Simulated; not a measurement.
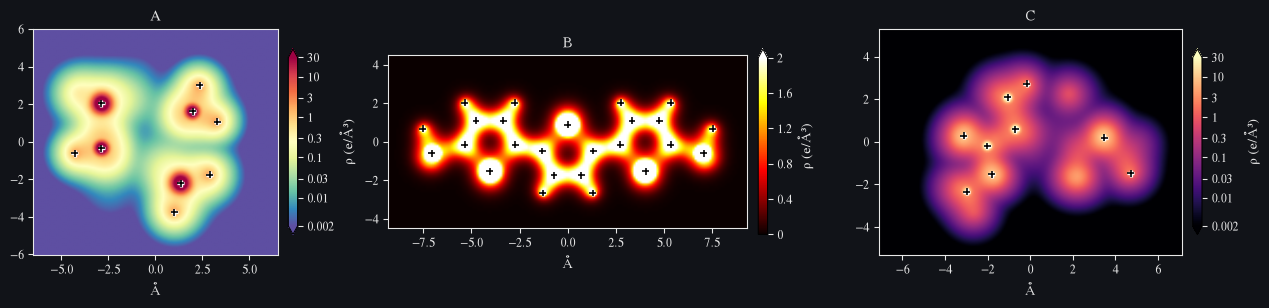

The electron density of 3 systems, each on a plane through atoms (crosses mark nuclei in the plane).

The calculation used RKS PBE0-D4/def2-TZVP.

System 1: C12H22O4 (SMILES CCC(C)(CC(C)(C)C(=O)OC)C(=O)OC), the plane of atoms C7, C6 and C9. Geometry: PBE-D4/def2-SVP.

```xyz
38

C    -1.7670   -0.8867    2.5240
C    -2.0169   -1.3247    1.0813
C    -1.1847   -0.6273   -0.0527
C    -1.5603   -1.3223   -1.3712
C     0.3188   -0.7228    0.3150
C     1.4200   -0.2938   -0.7080
C     1.6638   -1.3378   -1.8111
C     1.1431    1.0923   -1.3278
C     2.7191   -0.2094    0.1185
O     3.6721   -0.9607    0.0235
O     2.6818    0.8187    1.0061
C     3.8393    0.9572    1.8354
C    -1.6107    0.8459   -0.0312
O    -1.2448    1.6675    0.7917
O    -2.5090    1.1423   -1.0057
C    -2.9935    2.4903   -0.9992
H    -1.9054    0.2045    2.6528
H    -0.7412   -1.1334    2.8630
H    -2.4708   -1.4064    3.2051
H    -3.0915   -1.1866    0.8306
H    -1.8238   -2.4158    0.9825
H    -2.6603   -1.3689   -1.4866
H    -1.1642   -0.7946   -2.2580
H    -1.1682   -2.3589   -1.3776
H     0.5279   -1.7742    0.6098
H     0.4551   -0.1004    1.2197
H     1.8216   -2.3456   -1.3803
H     2.5776   -1.0841   -2.3833
H     0.8179   -1.3849   -2.5189
H     1.9851    1.3981   -1.9818
H     0.2320    1.0637   -1.9589
H     1.0037    1.8628   -0.5486
H     3.9866    0.0554    2.4646
H     3.6578    1.8432    2.4700
H     4.7522    1.0993    1.2216
H    -3.7270    2.5569   -1.8226
H    -2.1631    3.2071   -1.1621
H    -3.4729    2.7342   -0.0298
```

System 2: Ga6H18P5 (Ga6P5 wurtzite ring sphere) (charge −1), the plane of atoms Ga11, P10 and H27. Geometry: PBE-D4/def2-SVP.

```yaml
atoms:
  - { symbol: Ga, position_ang: [0.1710, -2.3264, -1.8812] }
  - { symbol: P, position_ang: [-1.6824, -0.9721, -1.1130] }
  - { symbol: P, position_ang: [0.1803, -2.0441, 1.9942] }
  - { symbol: Ga, position_ang: [-1.8945, -1.0939, 1.2321] }
  - { symbol: Ga, position_ang: [-1.9317, 1.3091, -1.8825] }
  - { symbol: P, position_ang: [-1.6858, 1.1789, 1.9927] }
  - { symbol: P, position_ang: [1.9968, -1.0027, -1.0466] }
  - { symbol: Ga, position_ang: [2.4296, -1.3512, 1.2740] }
  - { symbol: Ga, position_ang: [2.1869, 1.2656, -1.8459] }
  - { symbol: P, position_ang: [0.1258, 2.2313, -1.0466] }
  - { symbol: Ga, position_ang: [0.0448, 2.7749, 1.2755] }
  - { symbol: H, position_ang: [0.1124, -3.7070, -1.0781] }
  - { symbol: H, position_ang: [0.1681, -2.3413, -3.4686] }
  - { symbol: H, position_ang: [-2.8682, -1.6580, -1.5357] }
  - { symbol: H, position_ang: [0.0188, -3.4457, 1.7646] }
  - { symbol: H, position_ang: [0.1039, -2.0791, 3.4258] }
  - { symbol: H, position_ang: [-3.1492, -1.8204, 1.8755] }
  - { symbol: H, position_ang: [-1.9446, 1.3141, -3.4699] }
  - { symbol: H, position_ang: [-3.1583, 1.9478, -1.0812] }
  - { symbol: H, position_ang: [-2.9793, 1.7398, 1.7576] }
  - { symbol: H, position_ang: [-1.7595, 1.1318, 3.4240] }
  - { symbol: H, position_ang: [3.1314, -1.6537, -1.6334] }
  - { symbol: H, position_ang: [3.3246, -2.6439, 1.5167] }
  - { symbol: H, position_ang: [2.6865, -0.0270, 2.0961] }
  - { symbol: H, position_ang: [2.1433, 1.2398, -3.4357] }
  - { symbol: H, position_ang: [3.4030, 1.9695, -1.0980] }
  - { symbol: H, position_ang: [0.1272, 3.5405, -1.6309] }
  - { symbol: H, position_ang: [1.3179, 2.3242, 2.0948] }
  - { symbol: H, position_ang: [-0.6185, 4.1994, 1.5239] }
```

System 3: C12H8S2Se3, the molecular plane. Geometry: PBE-D4/def2-SVP; not at a stationary point (largest force 0.8 eV/Å).

```yaml
atoms:
  - { symbol: S, position_ang: [-6.6989, 0.0828, -2.2871] }
  - { symbol: C, position_ang: [-5.1230, -0.1660, -1.5465] }
  - { symbol: C, position_ang: [-4.7238, -1.0927, -0.5967] }
  - { symbol: C, position_ang: [-3.3564, -1.0106, -0.2111] }
  - { symbol: C, position_ang: [-2.5970, -0.0223, -0.8263] }
  - { symbol: C, position_ang: [-1.2100, 0.3078, -0.6503] }
  - { symbol: C, position_ang: [-0.4601, 1.3170, -1.2501] }
  - { symbol: C, position_ang: [0.9030, 1.3915, -0.8701] }
  - { symbol: C, position_ang: [1.3335, 0.4471, 0.0590] }
  - { symbol: C, position_ang: [2.6370, 0.2655, 0.6349] }
  - { symbol: C, position_ang: [3.0778, -0.6887, 1.5442] }
  - { symbol: C, position_ang: [4.4449, -0.6125, 1.9319] }
  - { symbol: C, position_ang: [5.1653, 0.4158, 1.3456] }
  - { symbol: S, position_ang: [6.8563, 0.8606, 1.5372] }
  - { symbol: Se, position_ang: [4.0762, 1.4291, 0.1811] }
  - { symbol: Se, position_ang: [-0.1124, -0.6881, 0.5379] }
  - { symbol: Se, position_ang: [-3.6849, 0.9501, -2.0518] }
  - { symbol: H, position_ang: [-7.3103, -0.9417, -1.6284] }
  - { symbol: H, position_ang: [-5.4169, -1.8345, -0.1732] }
  - { symbol: H, position_ang: [-2.9208, -1.6907, 0.5369] }
  - { symbol: H, position_ang: [-0.9054, 2.0149, -1.9756] }
  - { symbol: H, position_ang: [1.5861, 2.1494, -1.2833] }
  - { symbol: H, position_ang: [2.4030, -1.4633, 1.9398] }
  - { symbol: H, position_ang: [4.9008, -1.3171, 2.6430] }
  - { symbol: H, position_ang: [7.1359, -0.1035, 2.4591] }
```

> Which map belongs to which system?

Panel A is system 2, Ga6H18P5: the plane holds Ga, P and H. Ga–P (2.39 Å): ρ at the midpoint is about 0.54 e/Å³. Panel B is system 3, C12H8S2Se3: the plane holds S, C, Se and H. C–C (1.39 Å): the density is about 2.1 e/Å³ at the midpoint. Panel C is system 1, C12H22O4: the plane holds C, O and H. C–O (1.22 Å): ρ at the midpoint is about 3.3 e/Å³.

Run times: 3 timed runs behind this (PBE0-D4/def2-TZVP single point; inputs of 25 to 38 atoms) needed 4.4 to 15 s of wall time each, on one NVIDIA H100 GPU, with 2 threads of AMD EPYC 7R13. Launch command of the longest: `dft run in.yaml --threads 2 --pin off --events-out ev --progress --plain --max-ram 32768MiB --backend cuda --devices 0, --max-vram 18GiB`. The hosts and some GPUs were shared, and the program was a development build.
